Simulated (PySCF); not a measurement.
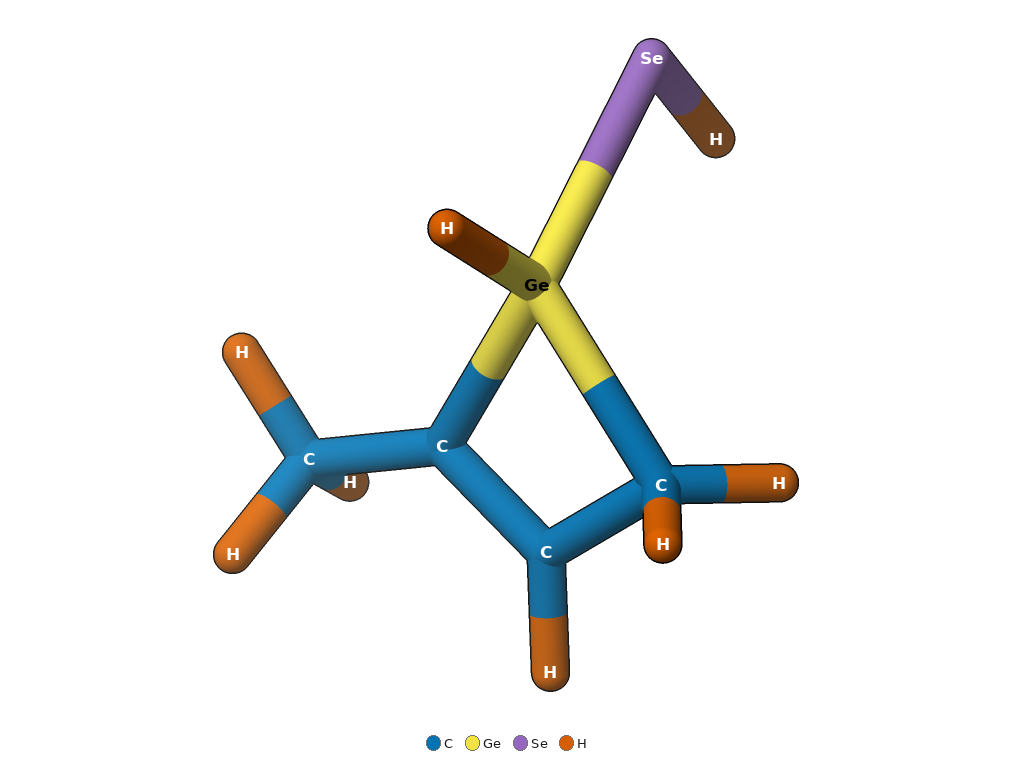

Computed geometry: GFN2-xTB optimisation. No frequency run is at hand to confirm it as a minimum. Method: B3LYP/pcJ-1 (pcSseg-1 on Ge) (pcSseg-1 on Se), gas phase (PySCF 2.14.0).

Question: Estimate the LUMO energy (Kohn–Sham orbital).

Answer: −0.49 eV.

Question: Give the dipole moment at this level.

Answer: 1.59 D.

Question: Estimate the HOMO energy (Kohn–Sham orbital).

Answer: −6.51 eV.

The geometry is semi-empirical. Around Ge, Se such bond lengths and angles can be off by a tenth of an ångström or more and by several degrees, and values that hang on the shape move with them.

Time and hardware: the PySCF run behind this (14 atoms in its input) took 2.6 min on one thread of Arm Neoverse N1, with a peak memory of 1.1 GiB. The host was shared with other jobs.
